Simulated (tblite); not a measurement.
**Geometry relaxation, with input and output: C4H15ClN2Si3 (part 1 of 2)**

- system: C4H15ClN2Si3, SMILES C=C[Si@H](C)N[Si@H](Cl)N[SiH2]C
- method: GFN2-xTB geometry optimisation, gas phase (tblite 0.8.0)

The run did not end well.

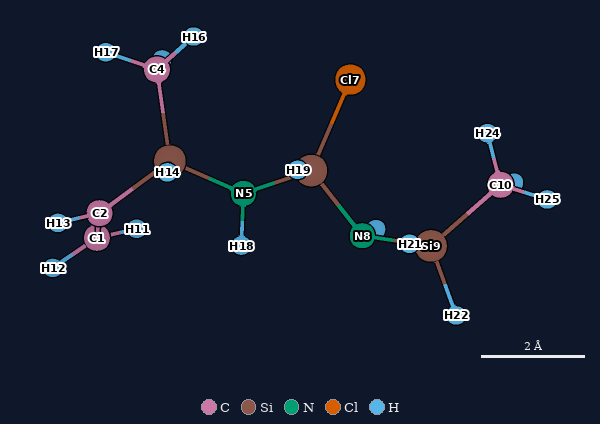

The structure as given in the input (ball-and-stick view, seen at a tilt; atoms are numbered from 1 in the order of the input). Bond lengths as drawn: Cl–Si 2.04 Å, C–C 1.33 Å, C–H 1.08 to 1.10 Å, C–Si 1.84 to 1.86 Å, H–N 1.01 to 1.02 Å, H–Si 1.47 to 1.48 Å and N–Si 1.67 to 1.69 Å.

**Input**
```
{"job": {"xc": "GFN2-xTB", "basis": "xTB", "kind": "relax"}, "charge": 0, "multiplicity": 1}
C     -3.680000    -0.687900    -1.462500
C     -3.411300    -0.967700    -0.193400
Si    -2.045200    -0.236100     0.835500
C     -2.609200     1.371800     1.575900
N     -0.717400    -0.067900    -0.185800
Si     0.715400     0.099100     0.655700
Cl     1.080700     2.060500     1.085300
N      1.735600    -0.443400    -0.558200
Si     3.284800    -0.838600    -0.022800
C      4.369900     0.620100     0.252100
H     -3.117900     0.038900    -2.035000
H     -4.514100    -1.181500    -1.970700
H     -4.009400    -1.702100     0.360100
H     -1.733700    -1.222000     1.883100
H     -2.779300     2.137500     0.821200
H     -1.876100     1.757500     2.305900
H     -3.546500     1.235800     2.134500
H     -0.617300    -0.919700    -0.741600
H      0.785600    -0.751800     1.865800
H      1.761000     0.252900    -1.289700
H      3.195200    -1.681700     1.187600
H      3.864600    -1.654300    -1.102500
H      4.377000     1.299200    -0.605000
H      4.066600     1.197100     1.122200
H      5.410100     0.308600     0.415700
```

The first line tells a small driver script what to run in tblite; the rest is the geometry in Å.

Run on 1 CPU thread, shared host.

Launch command:
```bash
OMP_NUM_THREADS=1 python <driver script> task.json out
```

**What the program printed**
```
step      E/eV     max force
  0    -866.77420    2.445
  1    -866.99319    0.979
  2    -867.05988    0.635
  3    -867.13429    0.675
  4    -867.23724    0.785
  5    -867.32333    0.750
  6    -867.39513    0.485
  7    -867.43801    0.475
  8    -867.47043    0.521
  9    -867.50616    0.439
 10    -867.53868    0.262
 11    -867.55256    0.226
 12    -867.56503    0.278
 13    -867.57577    0.254
 14    -867.58485    0.186
 15    -867.59223    0.202
 16    -867.59949    0.214
 17    -867.60726    0.212
 18    -867.61482    0.197
 19    -867.62048    0.207
 20    -867.62473    0.188
 21    -867.62901    0.190
 22    -867.63420    0.178
 23    -867.63872    0.131
 24    -867.64187    0.125
 25    -867.64456    0.156
 26    -867.64765    0.143
 27    -867.65138    0.154
 28    -867.65503    0.121
 29    -867.65802    0.111
 30    -867.66045    0.116
 31    -867.66253    0.111
 32    -867.66446    0.094
 33    -867.66630    0.092
 34    -867.66801    0.090
 35    -867.66956    0.077
 36    -867.67088    0.095
 37    -867.67195    0.069
 38    -867.67289    0.068
 39    -867.67373    0.071
 40    -867.67451    0.072
 41    -867.67516    0.059
 42    -867.67575    0.047
 43    -867.67639    0.053
 44    -867.67711    0.057
 45    -867.67797    0.073
 46    -867.67904    0.087
 47    -867.68025    0.105
 48    -867.68134    0.102
 49    -867.68216    0.054
 50    -867.68260    0.052
 51    -867.68300    0.054
 52    -867.68357    0.082
 53    -867.68439    0.090
 54    -867.68520    0.057
 55    -867.68581    0.046
 56    -867.68635    0.055
 57    -867.68694    0.083
 58    -867.68747    0.074
 59    -867.68790    0.045
 60    -867.68823    0.042
 61    -867.68864    0.058
 62    -867.68917    0.081
 63    -867.68981    0.072
 64    -867.69034    0.043
 65    -867.69075    0.051
 66    -867.69114    0.044
 67    -867.69165    0.058
 68    -867.69225    0.079
 69    -867.69281    0.057
 70    -867.69336    0.056
 71    -867.69398    0.053
 72    -867.69464    0.059
 73    -867.69534    0.094
 74    -867.69607    0.093
 75    -867.69677    0.068
 76    -867.69751    0.058
 77    -867.69835    0.069
 78    -867.69928    0.101
 79    -867.70031    0.159
 80    -867.70126    0.085
 81    -867.70214    0.112
 82    -867.70277    0.047
 83    -867.70322    0.065
 84    -867.70352    0.072
 85    -867.70399    0.075
 86    -867.70439    0.043
 87    -867.70478    0.046
 88    -867.70509    0.045
 89    -867.70541    0.046
 90    -867.70584    0.059
 91    -867.70638    0.062
 92    -867.70695    0.053
 93    -867.70740    0.050
 94    -867.70769    0.035
 95    -867.70769    0.035
 96    -867.70781    0.026
 97    -867.70802    0.033
 98    -867.70814    0.042
 99    -867.70842    0.041
100    -867.70865    0.030
101    -867.70883    0.029
102    -867.70897    0.034
103    -867.70916    0.041
104    -867.70937    0.034
105    -867.70957    0.026
106    -867.70977    0.030
107    -867.70997    0.036
108    -867.71017    0.032
109    -867.71034    0.029
110    -867.71048    0.027
111    -867.71065    0.039
112    -867.71086    0.048
113    -867.71109    0.045
114    -867.71131    0.041
115    -867.71154    0.038
116    -867.71182    0.053
117    -867.71217    0.054
118    -867.71248    0.047
119    -867.71273    0.028
120    -867.71294    0.038
121    -867.71319    0.051
122    -867.71347    0.044
123    -867.71372    0.035
124    -867.71394    0.031
125    -867.71414    0.034
126    -867.71436    0.041
127    -867.71458    0.043
128    -867.71483    0.043
129    -867.71511    0.038
130    -867.71543    0.034
131    -867.71563    0.039
132    -867.71581    0.031
133    -867.71598    0.034
134    -867.71618    0.041
135    -867.71638    0.034
136    -867.71654    0.025
137    -867.71668    0.028
138    -867.71684    0.032
139    -867.71701    0.032
140    -867.71719    0.026
141    -867.71735    0.029
142    -867.71753    0.046
143    -867.71772    0.034
144    -867.71795    0.025
145    -867.71810    0.023
146    -867.71819    0.024
147    -867.71831    0.022
148    -867.71846    0.028
149    -867.71864    0.029
150    -867.71879    0.024
151    -867.71892    0.025
152    -867.71904    0.023
153    -867.71919    0.031
154    -867.71938    0.032
155    -867.71960    0.032
156    -867.71983    0.033
157    -867.72002    0.027
158    -867.72017    0.023
159    -867.72028    0.026
160    -867.72039    0.036
161    -867.72052    0.021
162    -867.72073    0.020
163    -867.72082    0.024
164    -867.72104    0.030
165    -867.72121    0.027
166    -867.72137    0.023
167    -867.72146    0.030
168    -867.72153    0.021
169    -867.72160    0.018
170    -867.72168    0.022
171    -867.72176    0.022
172    -867.72187    0.024
173    -867.72198    0.023
174    -867.72210    0.024
175    -867.72220    0.024
176    -867.72230    0.030
177    -867.72241    0.023
178    -867.72252    0.016
179    -867.72262    0.021
180    -867.72271    0.021
181    -867.72282    0.026
182    -867.72298    0.025
183    -867.72317    0.029
184    -867.72333    0.028
185    -867.72346    0.029
186    -867.72357    0.029
187    -867.72370    0.035
188    -867.72386    0.027
189    -867.72399    0.021
190    -867.72407    0.025
191    -867.72413    0.025
192    -867.72420    0.018
193    -867.72426    0.013
194    -867.72429    0.011
195    -867.72431    0.009
196    -867.72433    0.009
197    -867.72436    0.010
198    -867.72439    0.013
199    -867.72441    0.009
200    -867.72442    0.007
201    -867.72444    0.008
202    -867.72446    0.009
203    -867.72447    0.009
204    -867.72449    0.008
205    -867.72451    0.008
206    -867.72453    0.010
207    -867.72455    0.009
208    -867.72457    0.011
209    -867.72460    0.013
210    -867.72463    0.011
211    -867.72467    0.012
212    -867.72471    0.013
213    -867.72474    0.011
214    -867.72477    0.012
215    -867.72480    0.014
216    -867.72483    0.014
217    -867.72486    0.012
218    -867.72488    0.009
219    -867.72491    0.012
220    -867.72493    0.014
221    -867.72496    0.015
222    -867.72498    0.012
223    -867.72500    0.009
224    -867.72502    0.012
225    -867.72504    0.013
226    -867.72507    0.016
227    -867.72510    0.014
228    -867.72512    0.014
229    -867.72514    0.018
230    -867.72516    0.016
231    -867.72518    0.013
232    -867.72520    0.010
233    -867.72522    0.010
234    -867.72525    0.013
235    -867.72527    0.014
236    -867.72530    0.013
237    -867.72533    0.011
238    -867.72534    0.008
239    -867.72535    0.008
240    -867.72537    0.009
241    -867.72538    0.014
242    -867.72540    0.010
243    -867.72542    0.008
244    -867.72543    0.007
245    -867.72544    0.007
246    -867.72545    0.009
247    -867.72547    0.009
248    -867.72548    0.009
249    -867.72549    0.007
250    -867.72550    0.007
251    -867.72551    0.011
252    -867.72553    0.008
253    -867.72554    0.008
254    -867.72556    0.010
255    -867.72557    0.008
256    -867.72559    0.015
257    -867.72561    0.013
258    -867.72563    0.012
259    -867.72565    0.010
260    -867.72567    0.009
261    -867.72569    0.014
262    -867.72573    0.012
263    -867.72576    0.013
264    -867.72580    0.016
265    -867.72583    0.027
266    -867.72590    0.022
267    -867.72596    0.015
268    -867.72601    0.013
269    -867.72604    0.016
270    -867.72609    0.033
271    -867.72612    0.024
272    -867.72618    0.016
273    -867.72622    0.014
274    -867.72625    0.014
275    -867.72630    0.018
276    -867.72636    0.018
277    -867.72640    0.014
278    -867.72643    0.028
279    -867.72645    0.013
280    -867.72649    0.016
281    -867.72653    0.023
282    -867.72656    0.023
283    -867.72659    0.012
284    -867.72662    0.010
285    -867.72665    0.013
286    -867.72669    0.014
287    -867.72673    0.012
288    -867.72678    0.015
289    -867.72683    0.015
290    -867.72689    0.018
291    -867.72694    0.018
292    -867.72701    0.016
293    -867.72709    0.021
294    -867.72721    0.024
295    -867.72735    0.025
296    -867.72749    0.031
297    -867.72765    0.038
298    -867.72786    0.033
299    -867.72807    0.030
300    -867.72828    0.027
301    -867.72838    0.026
302    -867.72857    0.032
303    -867.72883    0.040
304    -867.72907    0.035
305    -867.72920    0.029
306    -867.72926    0.029
307    -867.72936    0.023
308    -867.72945    0.037
309    -867.72957    0.038
310    -867.72965    0.024
311    -867.72973    0.022
312    -867.72983    0.018
313    -867.72989    0.017
314    -867.72992    0.016
315    -867.72994    0.011
316    -867.72997    0.012
317    -867.73000    0.015
318    -867.73003    0.019
319    -867.73006    0.017
320    -867.73009    0.010
321    -867.73011    0.010
322    -867.73014    0.012
323    -867.73017    0.012
324    -867.73019    0.012
325    -867.73021    0.012
326    -867.73023    0.013
327    -867.73026    0.012
328    -867.73028    0.009
329    -867.73030    0.009
330    -867.73031    0.009
331    -867.73033    0.010
332    -867.73036    0.014
333    -867.73040    0.015
334    -867.73043    0.014
335    -867.73047    0.013
336    -867.73050    0.013
337    -867.73054    0.013
338    -867.73058    0.018
339    -867.73062    0.015
340    -867.73065    0.011
341    -867.73068    0.012
342    -867.73073    0.021
343    -867.73078    0.030
344    -867.73085    0.028
345    -867.73091    0.018
346    -867.73096    0.016
347    -867.73102    0.023
348    -867.73109    0.031
349    -867.73121    0.042
350    -867.73136    0.038
351    -867.73152    0.037
352    -867.73167    0.031
353    -867.73179    0.047
354    -867.73194    0.043
355    -867.73212    0.031
356    -867.73240    0.027
357    -867.73252    0.031
358    -867.73273    0.036
359    -867.73290    0.033
360    -867.73310    0.040
361    -867.73325    0.040
362    -867.73341    0.026
363    -867.73353    0.026
364    -867.73362    0.028
365    -867.73374    0.025
366    -867.73387    0.026
367    -867.73400    0.026
368    -867.73415    0.032
369    -867.73433    0.030
370    -867.73454    0.032
371    -867.73474    0.030
372    -867.73490    0.026
373    -867.73503    0.033
374    -867.73510    0.032
375    -867.73521    0.026
376    -867.73532    0.025
377    -867.73543    0.020
378    -867.73552    0.022
379    -867.73561    0.021
380    -867.73570    0.024
381    -867.73582    0.031
382    -867.73596    0.044
383    -867.73611    0.037
384    -867.73627    0.029
385    -867.73635    0.020
386    -867.73645    0.027
387    -867.73656    0.027
388    -867.73669    0.026
389    -867.73684    0.035
390    -867.73702    0.059
391    -867.73721    0.043
392    -867.73741    0.026
393    -867.73757    0.029
394    -867.73765    0.026
395    -867.73780    0.020
396    -867.73790    0.025
397    -867.73799    0.025
398    -867.73811    0.042
399    -867.73827    0.033
400    -867.73845    0.039
401    -867.73873    0.031
402    -867.73894    0.028
403    -867.73911    0.027
404    -867.73925    0.027
405    -867.73939    0.057
406    -867.73957    0.068
407    -867.73986    0.050
408    -867.74022    0.044
409    -867.74039    0.026
410    -867.74058    0.028
411    -867.74083    0.039
412    -867.74111    0.066
413    -867.74141    0.040
414    -867.74177    0.039
415    -867.74193    0.047
416    -867.74215    0.029
417    -867.74234    0.027
418    -867.74257    0.025
419    -867.74281    0.032
420    -867.74308    0.035
421    -867.74331    0.029
422    -867.74342    0.044
423    -867.74358    0.026
424    -867.74369    0.022
425    -867.74391    0.020
426    -867.74399    0.018
427    -867.74412    0.025
428    -867.74424    0.027
429    -867.74440    0.029
430    -867.74458    0.027
431    -867.74477    0.034
432    -867.74497    0.035
433    -867.74519    0.044
434    -867.74544    0.040
435    -867.74565    0.042
436    -867.74584    0.057
437    -867.74607    0.041
438    -867.74631    0.026
439    -867.74656    0.029
440    -867.74686    0.030
441    -867.74712    0.026
442    -867.74730    0.026
443    -867.74752    0.041
444    -867.74781    0.042
445    -867.74816    0.033
446    -867.74840    0.024
447    -867.74854    0.018
448    -867.74865    0.021
449    -867.74877    0.023
450    -867.74889    0.027
451    -867.74903    0.022
452    -867.74915    0.018
453    -867.74924    0.018
454    -867.74932    0.020
455    -867.74942    0.024
456    -867.74950    0.016
457    -867.74956    0.016
458    -867.74959    0.013
459    -867.74963    0.013
460    -867.74968    0.015
461    -867.74973    0.014
462    -867.74977    0.017
463    -867.74982    0.016
464    -867.74987    0.016
465    -867.74994    0.020
466    -867.74999    0.014
467    -867.75004    0.016
468    -867.75008    0.017
469    -867.75012    0.015
470    -867.75019    0.019
471    -867.75024    0.014
472    -867.75029    0.012
473    -867.75034    0.014
474    -867.75039    0.013
475    -867.75044    0.016
476    -867.75050    0.014
477    -867.75054    0.012
478    -867.75058    0.013
479    -867.75061    0.014
480    -867.75065    0.013
481    -867.75069    0.013
482    -867.75072    0.013
483    -867.75075    0.018
484    -867.75080    0.020
485    -867.75086    0.019
486    -867.75092    0.012
487    -867.75096    0.012
488    -867.75099    0.012
489    -867.75101    0.013
490    -867.75103    0.011
491    -867.75105    0.012
492    -867.75107    0.015
493    -867.75110    0.017
494    -867.75113    0.016
495    -867.75118    0.013
496    -867.75121    0.015
497    -867.75125    0.016
498    -867.75128    0.013
499    -867.75132    0.011
500    -867.75136    0.012
501    -867.75140    0.012
502    -867.75144    0.015
503    -867.75148    0.015
504    -867.75153    0.014
505    -867.75157    0.011
506    -867.75159    0.012
507    -867.75161    0.012
508    -867.75163    0.011
509    -867.75165    0.007
510    -867.75166    0.007
511    -867.75166    0.008
512    -867.75168    0.008
513    -867.75169    0.007
514    -867.75170    0.009
515    -867.75171    0.009
516    -867.75172    0.007
517    -867.75173    0.006
518    -867.75174    0.008
519    -867.75176    0.013
520    -867.75178    0.018
521    -867.75181    0.017
522    -867.75183    0.012
523    -867.75185    0.010
524    -867.75188    0.013
525    -867.75192    0.015
526    -867.75195    0.013
527    -867.75197    0.011
528    -867.75199    0.010
529    -867.75200    0.010
530    -867.75202    0.009
531    -867.75204    0.009
532    -867.75205    0.012
533    -867.75206    0.008
534    -867.75207    0.007
535    -867.75209    0.007
536    -867.75210    0.008
537    -867.75212    0.008
538    -867.75214    0.010
539    -867.75216    0.009
540    -867.75218    0.009
541    -867.75220    0.010
542    -867.75222    0.010
543    -867.75224    0.009
544    -867.75226    0.008
545    -867.75227    0.009
546    -867.75229    0.008
547    -867.75231    0.008
548    -867.75232    0.009
549    -867.75234    0.012
550    -867.75236    0.009
551    -867.75238    0.014
552    -867.75241    0.012
553    -867.75243    0.013
554    -867.75245    0.010
555    -867.75247    0.012
556    -867.75249    0.016
557    -867.75252    0.017
558    -867.75257    0.018
559    -867.75262    0.016
560    -867.75266    0.024
561    -867.75271    0.021
562    -867.75276    0.016
563    -867.75284    0.031
564    -867.75292    0.042
565    -867.75305    0.026
566    -867.75317    0.028
567    -867.75328    0.024
568    -867.75343    0.036
569    -867.75363    0.030
570    -867.75379    0.026
571    -867.75397    0.033
572    -867.75413    0.055
573    -867.75438    0.037
574    -867.75464    0.030
575    -867.75499    0.049
576    -867.75519    0.032
577    -867.75548    0.026
578    -867.75605    0.071
579    -867.75629    0.043
580    -867.75657    0.035
581    -867.75692    0.041
582    -867.75720    0.048
583    -867.75750    0.045
584    -867.75766    0.059
585    -867.75795    0.039
586    -867.75812    0.033
587    -867.75844    0.040
588    -867.75862    0.048
589    -867.75884    0.039
590    -867.75905    0.033
591    -867.75924    0.030
592    -867.75940    0.029
593    -867.75953    0.021
594    -867.75963    0.017
595    -867.75972    0.021
```

**Trajectory as extended XYZ (Å, eV, eV/Å), 12 frames, from step=0 to step=595**
```
25
Properties=species:S:1:pos:R:3:forces:R:3 step=0 energy=-866.77420
C    -3.6800   -0.6879   -1.4625   -0.4900  -0.3660   0.1480
C    -3.4113   -0.9677   -0.1934   -0.3770  -0.3750  -0.1420
Si   -2.0452   -0.2361    0.8355   -1.6200  -0.5850   0.7860
C    -2.6092    1.3718    1.5759   -0.0840   0.8090   0.9650
N    -0.7174   -0.0679   -0.1858   -0.4410  -0.5730  -1.4320
Si    0.7154    0.0991    0.6557    0.5660   1.0150   2.0430
Cl    1.0807    2.0605    1.0853   -0.2520  -0.4950   0.0700
N     1.7356   -0.4434   -0.5582    0.3520   0.2250  -1.0520
Si    3.2848   -0.8386   -0.0228    1.4930  -1.9340   0.0820
C     4.3699    0.6201    0.2521    1.1120   0.9880   0.2270
H    -3.1179    0.0389   -2.0350   -0.0610  -0.1890   0.1660
H    -4.5141   -1.1815   -1.9707    0.3590   0.2820   0.0400
H    -4.0094   -1.7021    0.3601    0.0160   0.2880  -0.5060
H    -1.7337   -1.2220    1.8831   -0.0820  -0.0200   0.2070
H    -2.7793    2.1375    0.8212    0.0540  -0.0580   0.1050
H    -1.8761    1.7575    2.3059   -0.2980  -0.0650  -0.4260
H    -3.5465    1.2358    2.1345    0.3110   0.0400  -0.2870
H    -0.6173   -0.9197   -0.7416   -0.2170   0.5760  -0.2190
H     0.7856   -0.7518    1.8658    0.1760   0.4250  -0.2760
H     1.7610    0.2529   -1.2897   -0.0240  -0.2650  -0.3780
H     3.1952   -1.6817    1.1876   -0.0620   0.1970  -0.2020
H     3.8646   -1.6543   -1.1025   -0.0870  -0.0110  -0.0320
H     4.3770    1.2992   -0.6050   -0.0240  -0.1060   0.1610
H     4.0666    1.1971    1.1222    0.0120   0.0620  -0.0200
H     5.4101    0.3086    0.4157   -0.3330   0.1350  -0.0310
```

Time and hardware: the GFN2-xTB geometry optimisation behind this (25 atoms in its input) lasted 7.2 s of wall time on one thread of Arm Neoverse V2. The machine was shared with other jobs, which can slow a run.
